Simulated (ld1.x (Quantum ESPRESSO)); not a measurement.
# A PAW potential for Rb, from input to tests

Do these settings give a usable potential? It is generated, then checked for transferability, scattering, ghosts and hardness.

The numbers are computed with ld1.x (Quantum ESPRESSO) 7.5 (PBE, scalar-relativistic, spin-unpolarised reference atom).

## (1) The design

The settings as typed:

| Quantity | Value |
| --- | --- |
| element | rubidium (Rb, Z = 37) |
| type | PAW |
| frozen core | [Ar] 3d10 |
| valence charge | 9 |
| reference configuration | 4s2 4p6 5s1 5p0 |
| partial waves | 4s (bound): rcut 2.50, rcutus 2.65 bohr; 5s (bound): rcut 2.50, rcutus 2.65 bohr; 4p (bound): rcut 2.45, rcutus 2.65 bohr; 5p (bound, empty): rcut 2.45, rcutus 2.65 bohr; 4d channel at -0.05 Ry: rcut 2.20, rcutus 2.70 bohr; 4d channel at 0.95 Ry: rcut 2.20, rcutus 2.70 bohr |
| local potential | all-electron potential smoothed inside 2.05 bohr (lloc = -1) |
| core correction | Bessel-smoothed model core, default radius (core density twice the valence density) |
| augmentation charge | BESSEL, radius 1.55 bohr |

## (2) Generating the potential

Contents of Rb.in:

```
 &input
   title='Rb', zed=37., rel=1, dft='PBE', iswitch=3,
   config='[Kr] 4d-2 5s1 5p0',
   nld=3, rlderiv=2.95, eminld=-4.0, emaxld=5.0, deld=0.02
 /
 &inputp
   pseudotype=3, lpaw=.true., tm=.true., lloc=-1, rcloc=2.05,
   nlcc=.true., new_core_ps=.true.,
   which_augfun='BESSEL', rmatch_augfun=1.55,
   file_pseudopw='Rb.UPF', file_wfcaegen='ae.wfc', file_wfcncgen='nc.wfc', file_beta='beta', file_chi='chi', file_wfcusgen='us.wfc'
 /
6
4S  1  0   2.00   0.00  2.50  2.65  0.0
5S  2  0   1.00   0.00  2.50  2.65  0.0
4P  2  1   6.00   0.00  2.45  2.65  0.0
5P  3  1   0.00   0.00  2.45  2.65  0.0
4D  3  2  -2.00  -0.05  2.20  2.70  0.0
4D  3  2  -2.00   0.95  2.20  2.70  0.0
 &test
   configts(1)='4s2 4p6 5s1 5p0'
 /
```

The run is started by

```sh
ld1.x < Rb.in > Rb.out
```

Output in Rb.out (without the banner and most projector matrices):

```text
     Program LD1 v.7.5
     --------------------------- All-electron run ----------------------------

     Rb
     scalar relativistic calculation

     atomic number is 37.00
     dft =PBE   lsd =0 sic =0 latt =0  beta=0.20 tr2=1.0E-14
     Exchange-correlation= PBE
                           (   1   4   3   4   0   0   0)
     mesh =1219 r(mesh) = 100.89517 a.u. xmin = -7.00 dx = 0.01250
     1 Ry =  13.60569312 eV, c = 137.03599908

     n l     nl                  e(Ry)          e(Ha)          e(eV)
     1 0     1S 1( 2.00)     -1104.9653      -552.4827    -15033.8190
     2 0     2S 1( 2.00)      -147.6027       -73.8014     -2008.2376
     2 1     2P 1( 6.00)      -130.8456       -65.4228     -1780.2446
     3 0     3S 1( 2.00)       -21.9027       -10.9513      -298.0010
     3 1     3P 1( 6.00)       -16.5281        -8.2640      -224.8757
     4 0     4S 1( 2.00)        -2.3441        -1.1720       -31.8931
     4 1     4P 1( 6.00)        -1.1733        -0.5867       -15.9639
     3 2     3D 1(10.00)        -7.6412        -3.8206      -103.9637
     5 0     5S 1( 1.00)        -0.1640        -0.0820        -2.2314
     5 1     5P 1( 0.00)        -0.0550        -0.0275        -0.7488

     final scf error:  3.4E-15 reached in  35 iterations

     Etot =   -5962.397269 Ry,   -2981.198635 Ha,  -81122.547526 eV

     Ekin =    6106.474080 Ry,    3053.237040 Ha,   83082.812402 eV
     Encl =  -14369.272565 Ry,   -7184.636283 Ha, -195503.912926 eV
     Eh   =    2501.730071 Ry,    1250.865036 Ha,   34037.771627 eV
     Exc  =    -201.328856 Ry,    -100.664428 Ha,   -2739.218628 eV

     normalization and overlap integrals

     s(1S/1S) =  1.000000  <r> =   0.0403  <r2> =    0.0022  r(max) =   0.0264
     s(2S/2S) =  1.000000  <r> =   0.1778  <r2> =    0.0373  r(max) =   0.1498
     s(2P/2P) =  1.000000  <r> =   0.1551  <r2> =    0.0294  r(max) =   0.1196
     s(3S/3S) =  1.000000  <r> =   0.5106  <r2> =    0.2994  r(max) =   0.4500
     s(3P/3P) =  1.000000  <r> =   0.5188  <r2> =    0.3145  r(max) =   0.4444
     s(4S/4S) =  1.000000  <r> =   1.4556  <r2> =    2.4173  r(max) =   1.2543
     s(4P/4P) =  1.000000  <r> =   1.7265  <r2> =    3.4651  r(max) =   1.4213
     s(3D/3D) =  1.000000  <r> =   0.5253  <r2> =    0.3382  r(max) =   0.3922
     s(5S/5S) =  1.000000  <r> =   5.2464  <r2> =   31.6785  r(max) =   4.3780
     s(5P/5P) =  1.000000  <r> =   7.6044  <r2> =   66.9191  r(max) =   6.2126

     ------------------------ End of All-electron run ------------------------

     --------------------- Generating PAW atomic setup --------------------

      Generating local potential from pseudized AE potential:
      Matching radius rcloc =   2.0500

      Local pseudo, rcloc= 2.042 Estimated cut-off energy=     5.98 Ry

      Computing core charge for nlcc:

       r > 0.93 : true rho core
      Core charge pseudized with two Bessel functions
      Integrated core pseudo-charge :  13.45
      Wfc-us  4S rcutus= 2.622  Estimated cut-off energy=     8.09 Ry
      Wfc-us  5S rcutus= 2.622  Estimated cut-off energy=    16.59 Ry
      Wfc-us  4P rcutus= 2.622  Estimated cut-off energy=    12.15 Ry
      Wfc-us  5P rcutus= 2.622  Estimated cut-off energy=    21.99 Ry
      Wfc-us  4D rcutus= 2.689  Estimated cut-off energy=    14.98 Ry
      Wfc-us  4D rcutus= 2.689  Estimated cut-off energy=    18.45 Ry

     Required augmentation: BESSEL   radius:    1.550000
     Suggested rho cutoff for augmentation:  41.26 Ry

     Estimated PAW energy = -239.853560 Ryd

     The PAW screened D coefficients
     1.89698     1.61687     0.00000     0.00000     0.00000     0.00000
     1.61687     0.81387     0.00000     0.00000     0.00000     0.00000
     0.00000     0.00000    -0.00190     0.14063     0.00000     0.00000
     0.00000     0.00000     0.14063     0.03193     0.00000     0.00000
     0.00000     0.00000     0.00000     0.00000    -0.00155     0.00482
     0.00000     0.00000     0.00000     0.00000     0.00482     0.03247

     The PAW descreened D coefficients (US)
     1.24905    -0.29449     0.00000     0.00000     0.00000     0.00000
    -0.29449    -0.49920     0.00000     0.00000     0.00000     0.00000
     0.00000     0.00000     1.25293    -0.07050     0.00000     0.00000
     0.00000     0.00000    -0.07050    -0.12064     0.00000     0.00000
     0.00000     0.00000     0.00000     0.00000     0.11850     0.22475
     0.00000     0.00000     0.00000     0.00000     0.22475     0.40007

     ------------------- End of pseudopotential generation -------------------

     [... the all-electron block is printed once more ...]


     Computing logarithmic derivative in   2.95309
     Computing logarithmic derivative in   2.95309
     Computing the partial wave expansion
     R is outside the sphere for l=    0 j= 0.00
     R is outside the sphere for l=    0 j= 0.00
     R is outside the sphere for l=    1 j= 0.00
     R is outside the sphere for l=    1 j= 0.00
     R is outside the sphere for l=    2 j= 0.00
     R is outside the sphere for l=    2 j= 0.00

     ---------------------- Testing the pseudopotential ----------------------

     Rb
     scalar relativistic calculation

     atomic number is 37.00   valence charge is  9.00
     dft = SLA  PW   PBX  PBC   lsd =0 sic =0 latt =0  beta=0.20 tr2=1.0E-14
     mesh =1219 r(mesh) = 100.89517 xmin = -7.00 dx = 0.01250

     n l     nl             e AE (Ry)        e PS (Ry)    De AE-PS (Ry)
     1 0     4S   1( 2.00)       -2.34410       -2.34409       -0.00001
     2 1     4P   1( 6.00)       -1.17332       -1.17331       -0.00001
     2 0     5S   1( 1.00)       -0.16400       -0.16400       -0.00000
     3 1     5P   1( 0.00)       -0.05503       -0.05503       -0.00000

     eps = 5.5E-15  iter =  4

     Etot =   -5962.397269 Ry,   -2981.198635 Ha,  -81122.547526 eV
     Etotps =  -239.853557 Ry,    -119.926779 Ha,   -3263.373895 eV

     Ekin =      75.340089 Ry,      37.670044 Ha,    1025.054124 eV
     Encl =    -152.482826 Ry,     -76.241413 Ha,   -2074.634533 eV
     Ehrt =      38.618078 Ry,      19.309039 Ha,     525.425723 eV
     Ecxc =    -201.328898 Ry,    -100.664449 Ha,   -2739.219210 eV
     (Ecc =     -38.449126 Ry,     -19.224563 Ha,    -523.127004 eV)

     ---------------------- End of pseudopotential test ----------------------
```

It took 2 s on 1 thread of Neoverse-V1, shared host. This counts the later configuration tests of the new file too.

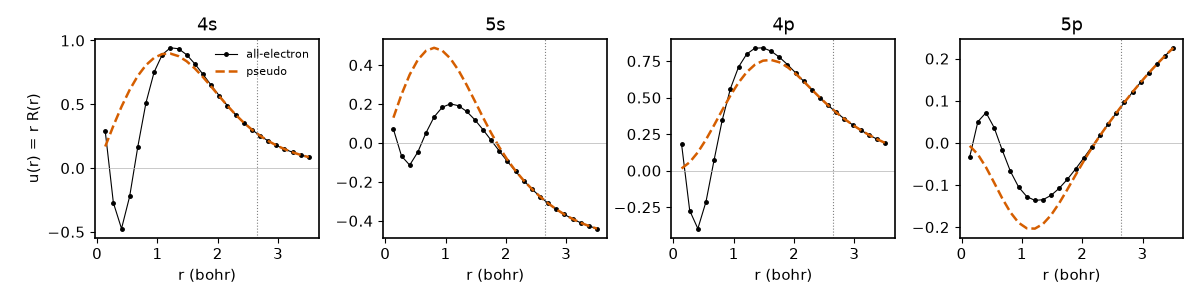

All-electron and pseudo partial waves (4s, 5s, 4p, 5p), with the matching radii dotted. The curves join 26 sampled radii, too few to resolve the innermost nodes.

## (3) Transferability test

Contents of Rb.test.in:

```
 &input
   title='Rb', zed=37., rel=1, dft='PBE', iswitch=2,
   config='[Kr] 4d-2 5s1 5p0'
 /
 &test
   file_pseudo='Rb.UPF', nconf=6,
   configts(1)='4s2 4p6 5s1 5p0',
   configts(2)='4s2 4p6 5s0 5p0',
   configts(3)='4s2 4p6 5s0.5 5p0',
   configts(4)='4s2 4p6 5s0 5p1',
   configts(5)='4s2 4p5 5s1 5p0',
   configts(6)='4s1 4p6 5s1 5p0'
 /
```

The run is started by

```sh
ld1.x < Rb.test.in > Rb.test.out
```

Rb.test.out, the pseudopotential blocks, each with the warnings that came before it:

```text
     ---------------------- Testing the pseudopotential ----------------------

     Rb
     scalar relativistic calculation

     atomic number is 37.00   valence charge is  9.00
     dft =SLA  PW   PBX  PBC   lsd =0 sic =0 latt =0  beta=0.20 tr2=1.0E-14
     mesh =1219 r(mesh) = 100.89517 xmin = -7.00 dx = 0.01250

     n l     nl             e AE (Ry)        e PS (Ry)    De AE-PS (Ry)
     1 0     4S   1( 2.00)       -2.34410       -2.34409       -0.00001
     2 1     4P   1( 6.00)       -1.17332       -1.17331       -0.00001
     2 0     5S   1( 1.00)       -0.16400       -0.16400       -0.00000
     3 1     5P   1( 0.00)       -0.05503       -0.05503       -0.00000

     eps = 5.5E-15  iter =  4

     Etot =   -5962.397269 Ry,   -2981.198635 Ha,  -81122.547526 eV
     Etotps =  -239.853557 Ry,    -119.926779 Ha,   -3263.373895 eV

     Ekin =      75.340089 Ry,      37.670044 Ha,    1025.054124 eV
     Encl =    -152.482826 Ry,     -76.241413 Ha,   -2074.634533 eV
     Ehrt =      38.618078 Ry,      19.309039 Ha,     525.425723 eV
     Ecxc =    -201.328898 Ry,    -100.664449 Ha,   -2739.219210 eV
     (Ecc =     -38.449126 Ry,     -19.224563 Ha,    -523.127004 eV)

     ---------------------- End of pseudopotential test ----------------------

     ---------------------- Testing the pseudopotential ----------------------

     Rb
     [...]
     n l     nl             e AE (Ry)        e PS (Ry)    De AE-PS (Ry)
     1 0     4S   1( 2.00)       -2.76580       -2.76564       -0.00016
     2 1     4P   1( 6.00)       -1.59127       -1.59119       -0.00009
     2 0     5S   1( 0.00)       -0.44447       -0.44445       -0.00002
     3 1     5P   1( 0.00)       -0.26435       -0.26436        0.00001

     eps = 3.0E-15  iter =  9

     Etot =   -5962.091956 Ry,   -2981.045978 Ha,  -81118.393519 eV
     Etotps =  -239.548238 Ry,    -119.774119 Ha,   -3259.219815 eV
     dEtot_ae =       0.305314 Ry
     dEtot_ps =       0.305319 Ry,   Delta E=      -0.000005 Ry

     [...]
     ---------------------- End of pseudopotential test ----------------------

     ---------------------- Testing the pseudopotential ----------------------

     Rb
     [...]
     n l     nl             e AE (Ry)        e PS (Ry)    De AE-PS (Ry)
     1 0     4S   1( 2.00)       -2.53975       -2.53970       -0.00004
     2 1     4P   1( 6.00)       -1.36772       -1.36770       -0.00002
     2 0     5S   1( 0.50)       -0.30291       -0.30291       -0.00000
     3 1     5P   1( 0.00)       -0.16522       -0.16522        0.00000

     eps = 6.7E-15  iter =  9

     Etot =   -5962.281266 Ry,   -2981.140633 Ha,  -81120.969215 eV
     Etotps =  -239.737547 Ry,    -119.868773 Ha,   -3261.795489 eV
     dEtot_ae =       0.116004 Ry
     dEtot_ps =       0.116011 Ry,   Delta E=      -0.000007 Ry

     [...]
     ---------------------- End of pseudopotential test ----------------------

     ---------------------- Testing the pseudopotential ----------------------

     Rb
     [...]
     n l     nl             e AE (Ry)        e PS (Ry)    De AE-PS (Ry)
     1 0     4S   1( 2.00)       -2.45002       -2.44991       -0.00012
     2 1     4P   1( 6.00)       -1.27704       -1.27696       -0.00008
     2 0     5S   1( 0.00)       -0.21400       -0.21399       -0.00001
     3 1     5P   1( 1.00)       -0.09887       -0.09887       -0.00000

     eps = 2.0E-15  iter = 11

     Etot =   -5962.285541 Ry,   -2981.142770 Ha,  -81121.027377 eV
     Etotps =  -239.741833 Ry,    -119.870916 Ha,   -3261.853807 eV
     dEtot_ae =       0.111729 Ry
     dEtot_ps =       0.111724 Ry,   Delta E=       0.000004 Ry

     [...]
     ---------------------- End of pseudopotential test ----------------------

     Warning: n=1, l=0 expected 0 nodes, found 1
     Warning: n=2, l=1 expected 0 nodes, found 1
     ---------------------- Testing the pseudopotential ----------------------

     Rb
     [...]
     n l     nl             e AE (Ry)        e PS (Ry)    De AE-PS (Ry)
     1 0     4S   1( 2.00)       -3.17097       -3.17087       -0.00011
     2 1     4P   1( 5.00)       -1.95590       -1.95597        0.00007
     2 0     5S   1( 1.00)       -0.59325       -0.59324       -0.00001
     3 1     5P   1( 0.00)       -0.38903       -0.38938        0.00035

     eps = 6.7E-15  iter = 30

     Etot =   -5960.843514 Ry,   -2980.421757 Ha,  -81101.407602 eV
     Etotps =  -238.299377 Ry,    -119.149688 Ha,   -3242.228191 eV
     dEtot_ae =       1.553756 Ry
     dEtot_ps =       1.554181 Ry,   Delta E=      -0.000425 Ry

     [...]
     ---------------------- End of pseudopotential test ----------------------

     ---------------------- Testing the pseudopotential ----------------------

     Rb
     [...]
     n l     nl             e AE (Ry)        e PS (Ry)    De AE-PS (Ry)
     1 0     4S   1( 1.00)       -3.22487       -3.22513        0.00026
     2 1     4P   1( 6.00)       -2.00050       -2.00060        0.00010
     2 0     5S   1( 1.00)       -0.59803       -0.59824        0.00021
     3 1     5P   1( 0.00)       -0.39105       -0.39126        0.00020

     eps = 1.1E-15  iter = 19

     Etot =   -5959.623811 Ry,   -2979.811905 Ha,  -81084.812698 eV
     Etotps =  -237.079688 Ry,    -118.539844 Ha,   -3225.633482 eV
     dEtot_ae =       2.773459 Ry
     dEtot_ps =       2.773869 Ry,   Delta E=      -0.000410 Ry

     [...]
     ---------------------- End of pseudopotential test ----------------------
```

The tests as a table, with energies relative to 4s2 4p6 5s1 5p0. A star marks tests that logged a warning.

| valence configuration | charge | ΔE all-electron (eV) | error AE − PS (meV) |
| --- | --- | --- | --- |
| 4s2 4p6 5s0 5p0 | +1 | 4.154 | -0.1 |
| 4s2 4p6 5s0.5 5p0 | +0.5 | 1.578 | -0.1 |
| 4s2 4p6 5s0 5p1 | 0 | 1.520 | +0.1 |
| 4s2 4p5 5s1 5p0 * | +1 | 21.140 | -5.8 |
| 4s1 4p6 5s1 5p0 | +1 | 37.735 | -5.6 |

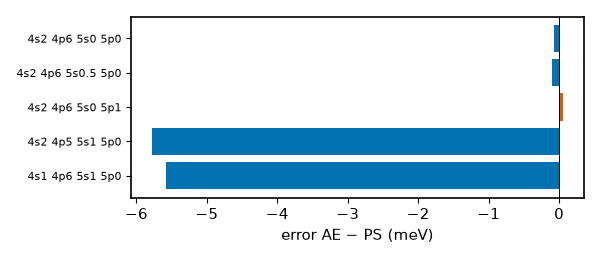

Error of the potential in each test configuration.

## (4) Does it scatter like the atom?

Taken from the files of the generation run. The phase is arctan(r·u′/u) with u = r·R, unwrapped, with energies in Ry. A pole is an energy at which the radial function vanishes at the test radius. The pseudo phase is shifted by a multiple of π to meet the all-electron one at the reference energy. Levels narrower than the energy grid can be missing from the poles. Left out: p, where the overlap operator is not positive , so their phases aren't trusted. The last column is the largest difference on the grid between −1 and +1 Ry.

```tsv
channel	radius (bohr)	reference (Ry)	poles AE	poles PS	window around the reference with phases within 0.05 rad (Ry)	largest difference near zero (rad)
s	2.95	-0.16	-2.25, 3.09	-2.25, 3.20	the whole range	0.006
d	2.95	-0.05	1.10	1.10, 4.21	below 2.5	0.000
```

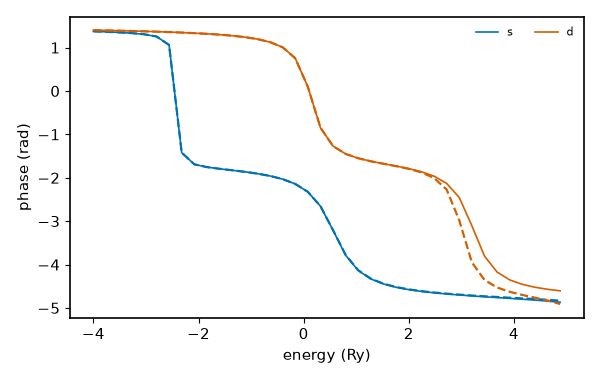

All-electron (solid) and pseudo (dashed) phases against energy.

## (5) Cutoff and ghost test in a Bessel basis

This step uses the generator's waves and projectors in a separate script. Basis: spherical Bessel functions vanishing at 20 bohr, q² up to the cutoff; potential fixed at the reference.

No cutoffs are read. The overlap operator is not positive in p (lowest eigenvalue -0.331), so the test is not defined there. The ghost test is not conclusive.

## (6) What came out

| quantity | value |
| --- | --- |
| cutoffs | not determined |
| bound ghosts | not determined |
| largest test error (AE − PS) | -5.8 meV, for 4s2 4p5 5s1 5p0 (this test logged a warning) |
| largest phase difference near zero energy, channels read | 0.006 rad |
| lowest eigenvalue of the overlap (Bessel basis) | -0.331 (p) |

What this shows: The overlap operator is not positive definite in p, so a plane-wave run would break down once the basis is large enough. By total energies transferability is good: the largest error is 5.8 meV on 21.1 eV, for 4s2 4p5 5s1 5p0. No cutoffs are read. Ghosts could not be judged. Near zero energy the phases of the channels with partial waves that could be evaluated agree within 0.006 rad.
